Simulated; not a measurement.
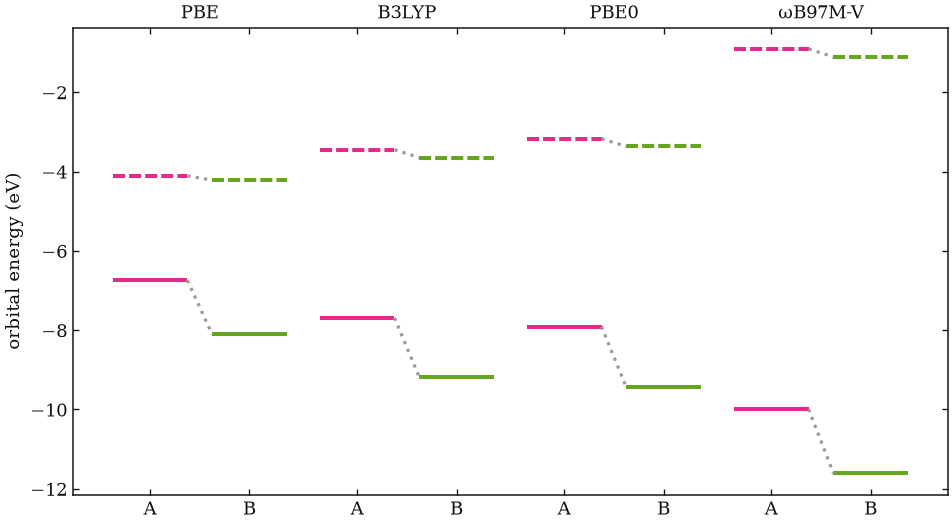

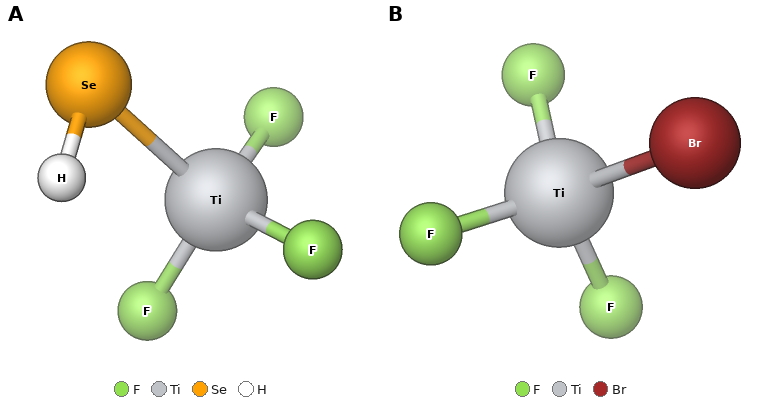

One change: A, TiHSeF₃ (SMILES [F][Ti]([F])([F])[SeH]), becomes B, TiBrF₃ (SMILES [F][Ti]([F])([F])[Br]). SeH on Ti is replaced by Br. HOMO (solid) and LUMO (dashed) computed in def2-TZVPP at PBE0-D4/def2-TZVP geometries, both minima by their frequencies, gas phase.

**What does the change do to HOMO and LUMO?**

PBE: the HOMO falls by 1.37 eV, the LUMO falls by 0.11 eV, and the separation goes from 2.63 to 3.89 eV. B3LYP: the HOMO falls by 1.50 eV, the LUMO falls by 0.20 eV, and the separation goes from 4.24 to 5.54 eV. PBE0: the HOMO falls by 1.53 eV, the LUMO falls by 0.19 eV, and the separation goes from 4.73 to 6.08 eV. ωB97M-V: the HOMO falls by 1.62 eV, the LUMO falls by 0.20 eV, and the separation goes from 9.08 to 10.50 eV.

**Do the functionals agree on the effect?**

They agree on the direction for both levels; the HOMO shift lies between −1.62 and −1.37 eV and the LUMO shift between −0.20 and −0.11 eV, while the separations themselves differ by up to 6.6 eV between functionals.
